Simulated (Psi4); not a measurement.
**Run report: CH3AlO, single-point calculation (part 1 of 2)**

- system: CH3AlO
- method: BP86/def2-SVP, UKS (Psi4 1.11)

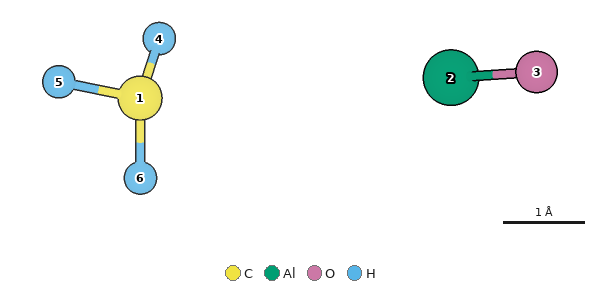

Figure 1. The input geometry (ball-and-stick view, seen at a tilt; atoms are numbered from 1 in the order of the input). Sticks mark near contacts. Bond lengths as drawn: Al–O 1.60 Å and C–H 1.09 Å.

## The input (job.inp)
```
memory 1.6 GB

molecule {
  0 1
  C     -2.630923     3.177427    -2.011217
  Al     0.696700    -0.841400     0.532500
  O      1.611700    -1.946300     1.232100
  H     -2.153223     4.158327    -1.959717
  H     -3.602023     3.240127    -1.515017
  H     -2.795823     2.928627    -3.061917
  symmetry c1
}

set {
  basis def2-SVP
  reference uks
  guess_mix true
  d_convergence 1e-06
  maxiter 100
  soscf true
  soscf_start_convergence 0.001
}

set reference uhf
set stability_analysis follow
set max_attempts 5
energy("scf")
set reference uks
set stability_analysis none
set guess read
set guess_mix false

e_tot, wfn = energy("bp86", return_wfn=True)
print_variables()
```

Command:
```bash
psi4 -n 1 job.inp job.out
```

## What the program printed
```
Psi4 1.11 release

   => Loading Basis Set <=

    Name: DEF2-SVP
    Role: ORBITAL
    Keyword: BASIS

         ---------------------------------------------------------
                                   SCF
                              UHF Reference
                        1 Threads,   1525 MiB Core
         ---------------------------------------------------------

  ==> Geometry <==

    Molecular point group: c1
    Full point group: C1

    Geometry (in Angstrom), charge = 0, multiplicity = 1:

       Center              X                  Y                   Z               Mass
    ------------   -----------------  -----------------  -----------------  -----------------
         C           -2.706577996969     3.268740114717    -2.069020503670    12.000000000000
         AL           0.621045003031    -0.750086885283     0.474696496330    26.981538530000
         O            1.536045003031    -1.854986885283     1.174296496330    15.994914619570
         H           -2.228877996969     4.249640114717    -2.017520503670     1.007825032230
         H           -3.677677996969     3.331440114717    -1.572820503670     1.007825032230
         H           -2.871477996969     3.019940114717    -3.119720503670     1.007825032230

  Running in c1 symmetry.

  Rotational constants: A =      5.32716  B =      0.03410  C =      0.03410 [cm^-1]
  Rotational constants: A = 159704.09876  B =   1022.32876  C =   1022.32867 [MHz]
  Nuclear repulsion =   59.548825485867305

  Charge       = 0
  Multiplicity = 1
  Electrons    = 30
  Nalpha       = 15
  Nbeta        = 15

  ==> Algorithm <==

  SCF Algorithm Type is DF.
  DIIS enabled.
  MOM disabled.
  Fractional occupation disabled.
  Guess Type is SAD.
  Energy threshold   = 1.00e-06
  Density threshold  = 1.00e-06
  Integral threshold = 1.00e-12

  ==> Primary Basis <==

  Basis Set: DEF2-SVP
    Blend: DEF2-SVP
    Number of shells: 29
    Number of basis functions: 61
    Number of Cartesian functions: 64
    Spherical Harmonics?: true
    Max angular momentum: 2

   => Loading Basis Set <=

    Name: (DEF2-SVP AUX)
    Role: JKFIT
    Keyword: DF_BASIS_SCF

  ==> Integral Setup <==

  DFHelper Memory: AOs need 0.009 GiB; user supplied 1.118 GiB.
  SCF_SUBTYPE=INCORE selected. In-core MEM_DF algorithm will be used.
  Using in-core AOs.

  ==> MemDFJK: Density-Fitted J/K Matrices <==

    J tasked:                   Yes
    K tasked:                   Yes
    wK tasked:                   No
    Memory [MiB]:              1144
    Algorithm:                 Core
    Schwarz Cutoff:           1E-12
    Mask sparsity (%):      23.3271
    Fitting Condition:        1E-10

   => Auxiliary Basis Set <=

  Basis Set: (DEF2-SVP AUX)
    Blend: DEF2-UNIVERSAL-JKFIT
    Number of shells: 106
    Number of basis functions: 334
    Number of Cartesian functions: 397
    Spherical Harmonics?: true
    Max angular momentum: 4

  Minimum eigenvalue in the overlap matrix is 1.7871381484E-02.
  Reciprocal condition number of the overlap matrix is 4.0079960666E-03.
    Using symmetric orthogonalization.

  ==> Pre-Iterations <==

  SCF Guess: Superposition of Atomic Densities via on-the-fly atomic UHF (no occupation information).

   -------------------------
    Irrep   Nso     Nmo
   -------------------------
     A         61      61
   -------------------------
    Total      61      61
   -------------------------

  ==> Iterations <==

                           Total Energy        Delta E     RMS |[F,P]|

   @DF-UHF iter SAD:  -354.49729256074380   -3.54497e+02   0.00000e+00
  Mixing beta HOMO/LUMO orbitals (15,16)
   @DF-UHF iter   1:  -355.35152288471340   -8.54230e-01   1.38068e-02 ADIIS/DIIS
   @DF-UHF iter   2:  -353.77067726323634    1.58085e+00   2.62329e-02 ADIIS/DIIS
   @DF-UHF iter   3:  -354.55924674777225   -7.88569e-01   2.42465e-02 ADIIS/DIIS
   @DF-UHF iter   4:  -355.70918126125332   -1.14993e+00   4.18126e-03 ADIIS/DIIS
   @DF-UHF iter   5:  -355.65233733232651    5.68439e-02   8.89139e-03 ADIIS/DIIS
   @DF-UHF iter   6:  -355.77354716654736   -1.21210e-01   5.92198e-03 ADIIS/DIIS
   @DF-UHF iter   7:  -355.85727357987429   -8.37264e-02   3.76525e-03 ADIIS/DIIS
   @DF-UHF iter   8:  -355.91245312240397   -5.51795e-02   2.25567e-03 ADIIS/DIIS
   @DF-UHF iter   9:  -355.91630684798207   -3.85373e-03   2.64468e-03 ADIIS/DIIS
   @DF-UHF iter  10:  -355.90553239257099    1.07745e-02   3.26357e-03 ADIIS/DIIS
   @DF-UHF iter  11:  -355.93483881465528   -2.93064e-02   9.22782e-04 ADIIS/DIIS
   @DF-UHF iter  12:  -355.93936942609292   -4.53061e-03   4.63779e-04 SOSCF, nmicro=5
   @DF-UHF iter  13:  -355.93748332484205    1.88610e-03   4.63890e-05 SOSCF, nmicro=5
   @DF-UHF iter  14:  -355.93749882726587   -1.55024e-05   1.37711e-05 SOSCF, nmicro=5
   @DF-UHF iter  15:  -355.93750048802087   -1.66076e-06   1.44302e-05 SOSCF, nmicro=5
   @DF-UHF iter  16:  -355.93750009192530    3.96096e-07   3.23704e-06 SOSCF, nmicro=5
   @DF-UHF iter  17:  -355.93750020944913   -1.17524e-07   5.98036e-06 SOSCF, nmicro=5
   @DF-UHF iter  18:  -355.93750015791420    5.15349e-08   1.46340e-06 SOSCF, nmicro=5
   @DF-UHF iter  19:  -355.93750017885321   -2.09390e-08   1.93885e-06 SOSCF, nmicro=5
   @DF-UHF iter  20:  -355.93750017226205    6.59116e-09   4.71703e-07 SOSCF, nmicro=conv
  Energy and wave function converged.

    Negative totally symmetric eigenvalue detected: -0.305121
    Wavefunction unstable!
    Lowest UHF->UHF stability eigenvalues:
       A -0.305121

    Rotating orbitals by 0.5 * pi / 2 radians along unstable eigenvector.
    Running SCF again with the rotated orbitals.
   @DF-UHF iter  21:  -355.98560954852212   -3.55986e+02   4.32280e-03 SOSCF, nmicro=5
   @DF-UHF iter  22:  -355.96291493530748    2.26946e-02   5.70134e-03 ADIIS/DIIS
   @DF-UHF iter  23:  -356.07831340215358   -1.15398e-01   1.82912e-03 ADIIS/DIIS
   @DF-UHF iter  24:  -356.09354668193475   -1.52333e-02   1.09457e-03 ADIIS/DIIS
   @DF-UHF iter  25:  -356.09635357734794   -2.80690e-03   5.59667e-04 ADIIS/DIIS
   @DF-UHF iter  26:  -356.09837295013773   -2.01937e-03   2.41306e-04 SOSCF, nmicro=5
   @DF-UHF iter  27:  -356.10082258587641   -2.44964e-03   2.67508e-04 SOSCF, nmicro=5
Did not take a SOSCF step, using normal convergence methods
   @DF-UHF iter  28:  -355.32417224153232    7.76650e-01   1.58553e-02 ADIIS/DIIS
   @DF-UHF iter  29:  -356.09823423481595   -7.74062e-01   2.86628e-04 ADIIS/DIIS
   @DF-UHF iter  30:  -356.09899628184320   -7.62047e-04   2.11967e-04 SOSCF, nmicro=5
   @DF-UHF iter  31:  -356.10165029236003   -2.65401e-03   2.92948e-04 SOSCF, nmicro=5
Did not take a SOSCF step, using normal convergence methods
   @DF-UHF iter  32:  -354.22012094175011    1.88153e+00   2.44742e-02 ADIIS/DIIS
   @DF-UHF iter  33:  -356.09888125477170   -1.87876e+00   2.15164e-04 ADIIS/DIIS
   @DF-UHF iter  34:  -356.09938770587809   -5.06451e-04   1.86084e-04 SOSCF, nmicro=5
   @DF-UHF iter  35:  -356.10313993100607   -3.75223e-03   6.46699e-04 SOSCF, nmicro=5
   @DF-UHF iter  36:  -356.10736686500525   -4.22693e-03   4.86890e-04 SOSCF, nmicro=5
   @DF-UHF iter  37:  -356.10836838520794   -1.00152e-03   6.86348e-05 SOSCF, nmicro=5
   @DF-UHF iter  38:  -356.10840412421203   -3.57390e-05   2.21960e-05 SOSCF, nmicro=5
   @DF-UHF iter  39:  -356.10840610588588   -1.98167e-06   3.85492e-06 SOSCF, nmicro=5
   @DF-UHF iter  40:  -356.10840621155484   -1.05669e-07   1.26792e-06 SOSCF, nmicro=5
   @DF-UHF iter  41:  -356.10840621743500   -5.88017e-09   2.21655e-07 SOSCF, nmicro=conv
    Negative totally symmetric eigenvalue detected: -0.019295
    Wavefunction unstable!
    Lowest UHF->UHF stability eigenvalues:
       A -0.019295

    Rotating orbitals by 0.5 * pi / 2 radians along unstable eigenvector.
    Running SCF again with the rotated orbitals.
   @DF-UHF iter  42:  -356.02998145856452   -3.56030e+02   5.01605e-03 SOSCF, nmicro=5
   @DF-UHF iter  43:  -356.11262903190794   -8.26476e-02   9.93358e-04 ADIIS/DIIS
   @DF-UHF iter  44:  -356.11693837800647   -4.30935e-03   4.70091e-04 SOSCF, nmicro=5
   @DF-UHF iter  45:  -356.11821348974883   -1.27511e-03   1.10992e-04 SOSCF, nmicro=5
   @DF-UHF iter  46:  -356.11834449572274   -1.31006e-04   1.21115e-04 SOSCF, nmicro=5
   @DF-UHF iter  47:  -356.11840221325997   -5.77175e-05   3.53958e-05 SOSCF, nmicro=5
   @DF-UHF iter  48:  -356.11842562127771   -2.34080e-05   4.54210e-05 SOSCF, nmicro=5
   @DF-UHF iter  49:  -356.11843595977632   -1.03385e-05   1.50353e-05 SOSCF, nmicro=5
   @DF-UHF iter  50:  -356.11844041631917   -4.45654e-06   1.94024e-05 SOSCF, nmicro=5
   @DF-UHF iter  51:  -356.11844233608906   -1.91977e-06   6.34299e-06 SOSCF, nmicro=5
   @DF-UHF iter  52:  -356.11844315698613   -8.20897e-07   8.22263e-06 SOSCF, nmicro=5
   @DF-UHF iter  53:  -356.11844350843933   -3.51453e-07   2.67409e-06 SOSCF, nmicro=5
   @DF-UHF iter  54:  -356.11844365851687   -1.50078e-07   3.48467e-06 SOSCF, nmicro=5
   @DF-UHF iter  55:  -356.11844372277864   -6.42618e-08   1.13160e-06 SOSCF, nmicro=5
   @DF-UHF iter  56:  -356.11844375025964   -2.74810e-08   1.48242e-06 SOSCF, nmicro=5
   @DF-UHF iter  57:  -356.11844376205158   -1.17919e-08   4.81609e-07 SOSCF, nmicro=conv
    Wavefunction stable under totally symmetric rotations.
    Lowest totally symmetric eigenvalue: 0.013428
    Lowest UHF->UHF stability eigenvalues:
       A 0.013428

    Stability analysis over.

  ==> Post-Iterations <==

   @Spin Contamination Metric:   1.182442035E+00
   @S^2 Expected:                0.000000000E+00
   @S^2 Observed:                1.182442035E+00
   @S   Expected:                0.000000000E+00
   @S   Observed:                0.000000000E+00

    Orbital Energies [Eh]
    ---------------------

    Alpha Occupied:

       1A    -58.454525     2A    -20.551164     3A    -11.252909
       4A     -4.896251     5A     -3.211997     6A     -3.208100
       7A     -3.206346     8A     -1.170596     9A     -0.940430
      10A     -0.561463    11A     -0.561376    12A     -0.560357
      13A     -0.503028    14A     -0.431957    15A     -0.325597

    Alpha Virtual:

      16A      0.004634    17A      0.071231    18A      0.143785
      19A      0.156302    20A      0.194342    21A      0.247400
      22A      0.265221    23A      0.265461    24A      0.478896
      25A      0.480114    26A      0.579259    27A      0.591332
      28A      0.591417    29A      0.611520    30A      0.611715
      31A      0.645387    32A      0.706007    33A      0.724977
      34A      0.786889    35A      0.888577    36A      0.911953
      37A      0.912021    38A      1.040740    39A      1.304747
      40A      1.340587    41A      1.388273    42A      1.388339
      43A      1.398607    44A      1.496407    45A      1.773832
      46A      1.806346    47A      1.940342    48A      1.940361
      49A      2.227495    50A      2.227584    51A      2.478118
      52A      2.733019    53A      2.733032    54A      3.010570
      55A      3.019043    56A      3.019560    57A      3.114401
      58A      3.140157    59A      3.253145    60A      3.253183
      61A      3.524886

    Beta Occupied:

       1A    -58.454621     2A    -20.588751     3A    -11.225400
       4A     -4.896387     5A     -3.213920     6A     -3.207625
       7A     -3.206450     8A     -1.324816     9A     -0.861652
      10A     -0.651669    11A     -0.599181    12A     -0.551152
      13A     -0.542144    14A     -0.542060    15A     -0.331091

    Beta Virtual:

      16A      0.063561    17A      0.065592    18A      0.116370
      19A      0.144219    20A      0.203049    21A      0.239690
      22A      0.280242    23A      0.280483    24A      0.477125
      25A      0.478936    26A      0.568301    27A      0.604023
      28A      0.604126    29A      0.612379    30A      0.612502
      31A      0.687550    32A      0.698993    33A      0.776142
      34A      0.827147    35A      0.910004    36A      0.934135
      37A      0.934195    38A      1.015901    39A      1.228917
      40A      1.279830    41A      1.322003    42A      1.423698
      43A      1.423768    44A      1.456397    45A      1.803672
      46A      1.830991    47A      1.944258    48A      1.944272
      49A      2.262034    50A      2.262120    51A      2.517808
      52A      2.762934    53A      2.762943    54A      2.914303
      55A      2.915471    56A      3.026643    57A      3.034739
      58A      3.084799    59A      3.272270    60A      3.272306
      61A      3.472849

    Final Occupation by Irrep:
              A
    DOCC [    15 ]
    SOCC [     0 ]
    NA   [    15 ]
    NB   [    15 ]

  @DF-UHF Final Energy:  -356.11844376205158

   => Energetics <=

    Nuclear Repulsion Energy =             59.5488254858673045
    One-Electron Energy =                -611.3015210412411307
    Two-Electron Energy =                 195.6342517933222780
    Total Energy =                       -356.1184437620515837

  UHF NO Occupations:
  HONO-2 :   13  A 1.9984929
  HONO-1 :   14  A 1.9111327
  HONO-0 :   15  A 1.0044869
  LUNO+0 :   16  A 0.9955131
  LUNO+1 :   17  A 0.0888673
  LUNO+2 :   18  A 0.0015071
  LUNO+3 :   19  A 0.0011715

Computation Completed

Properties will be evaluated at   0.000000,   0.000000,   0.000000 [a0]

Properties computed using the SCF density matrix

 Multipole Moments:

 ------------------------------------------------------------------------------------
     Multipole            Electronic (a.u.)      Nuclear  (a.u.)        Total (a.u.)
 ------------------------------------------------------------------------------------
```

Timing: the Psi4 run behind this (6 atoms in its input) took 6.9 s on one thread of Intel Xeon 6975P-C (Granite Rapids). The host was shared with other jobs.
